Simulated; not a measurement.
# Where I sits on Ag(100)

I atoms on one face of an Ag(100) slab of four planes, one for every four atoms of the outermost plane. The atoms were relaxed with PBE. Deeper planes are drawn paler.

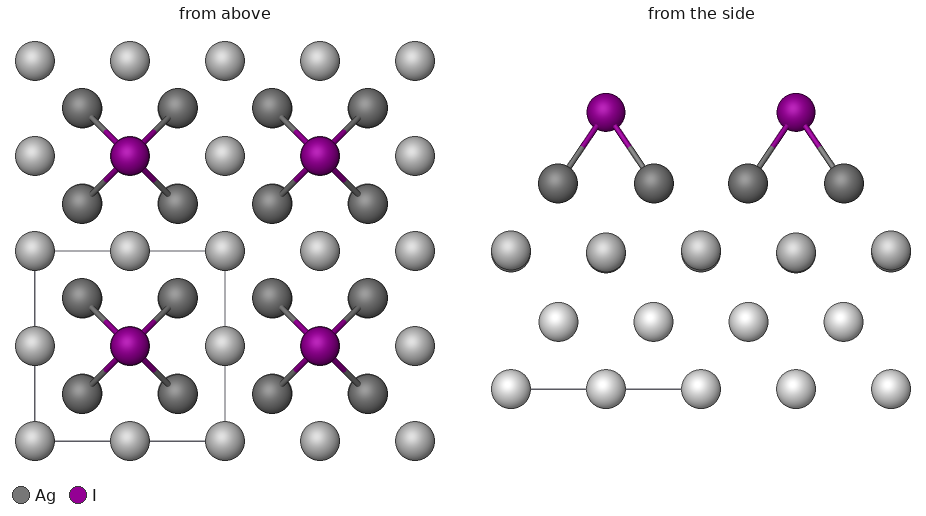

Each I sits in a hollow between four atoms, 2.16 Å above the outermost plane of Ag, with I–Ag distances of 2.99 Å. Whether another site would be lower in energy isn't told by this run.

Run time: 2.8 min on 4 threads of Arm Neoverse V1, shared host (relaxation of atoms and DOS, PBE, Ag16I, 17 atoms, k-mesh 6×6×1, cutoff 420 eV).
